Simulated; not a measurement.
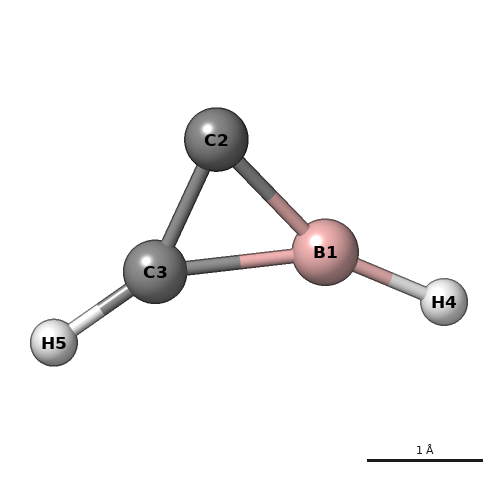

State: neutral, doublet. The computed structure is the end point of a PBE0-D4/def2-TZVP optimisation. No frequency run is at hand to confirm it as a minimum.

Estimate the angles C2–B1–C3, C2–B1–H4, C3–B1–H4, B1–C2–C3, B1–C3–C2, B1–C3–H5, C2–C3–H5.

| angle | degrees |
| --- | --- |
| C2–B1–C3 | 52.5 |
| C2–B1–H4 | 157.7 |
| C3–B1–H4 | 149.8 |
| B1–C2–C3 | 65.0 |
| B1–C3–C2 | 62.5 |
| B1–C3–H5 | 149.2 |
| C2–C3–H5 | 148.3 |

The PBE0-D4/def2-TZVP run behind this (5 atoms in its input) needed 8 s (wall time) on 2 threads of Arm Neoverse V2. The host was shared with other jobs. The program was a development build.
